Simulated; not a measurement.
# Charge states of O_i in SiO₂

An O interstitial, placed in a void with 5 neighbours (O_i) in SiO₂ (P4₂/mnm), in a supercell of 96 atoms. The total energies were computed with HSE06. Formation energies are given with chemical potentials of the pure elements. For O this is the O-rich limit, where the defect costs the least; under Si-rich conditions every energy is 4.13 eV higher. The solid line is the lowest formation energy, dotted lines continue each charge state, and the slope is the charge.

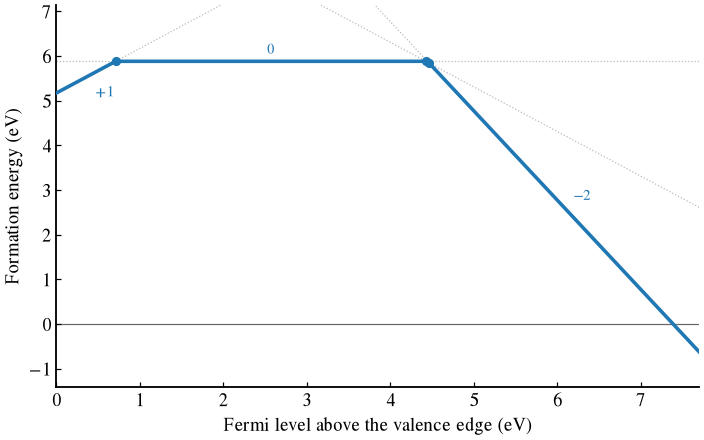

As the Fermi level rises through the gap, the lowest state goes +1 → 0 → −1 → −2. The transition levels are ε(+1/0) = 0.71 eV, ε(0/−1) = 4.43 eV and ε(−1/−2) = 4.46 eV, counted from the valence edge. The range of −1 is narrower than the shift that the finite-size corrections give these levels, so it is uncertain. The formation energy is negative above about 7.4 eV; the crystal would take up the defect until the Fermi level leaves that range.

```
charge state  formation energy at the valence edge (eV)  at the conduction edge (eV)
          +1                                       5.17                        12.88
           0                                       5.88                         5.88
          −1                                      10.31                         2.61
          −2                                      14.77                        −0.63
```

Charge states from +1 to −2 were run. Only this site was run; in some charge states another one may be lower. The corrections for finite cell size reach 0.41 eV. The gap is 7.70 eV in HSE06; for gaps this wide it too falls short as a rule.

Wall times in the study that this comes from, which may hold more runs than are used here, all on 8 threads of Arm Neoverse V1, shared host:

| run | level | formula | atoms | charge | k-mesh | cutoff | runs | wall time |
| --- | --- | --- | --- | --- | --- | --- | --- | --- |
| relaxation of atoms | HSE06 | Si32O65 | 97 | -2 to 0 | 1×1×1 | 420 eV | 2 | 2.9 to 4.7 min each |
| relaxation of atoms | HSE06, spin-polarised | Si32O65 | 97 | -2 to +1 | 1×1×1 | 420 eV | 4 | 6.4 to 13 min each |
| relaxation of atoms | HSE06 | SiO2 | 12 | 0 | 2×2×2 | 420 eV | 1 | 5.8 s |
| SCF, from a saved state | HSE06 | Si32O65 | 97 | -2 to 0 | 1×1×1 | 420 eV | 2 | 3.4 to 3.5 min each |
| SCF and fields at the nuclei, from a saved state | HSE06, spin-polarised | Si32O65 | 97 | -2 to +1 | 1×1×1 | 420 eV | 4 | 8.8 to 12 min each |
| SCF and bands | HSE06 | SiO2 | 12 | 0 | 2×2×2 | 420 eV | 1 | 13 min |
| place-levels (post-processing) | HSE06 | Si32O65 | 97 | 0 | – | – | 1 | 0.46 s |

Each time is that of one step. Some steps read the files of earlier runs, which need not all be listed here.
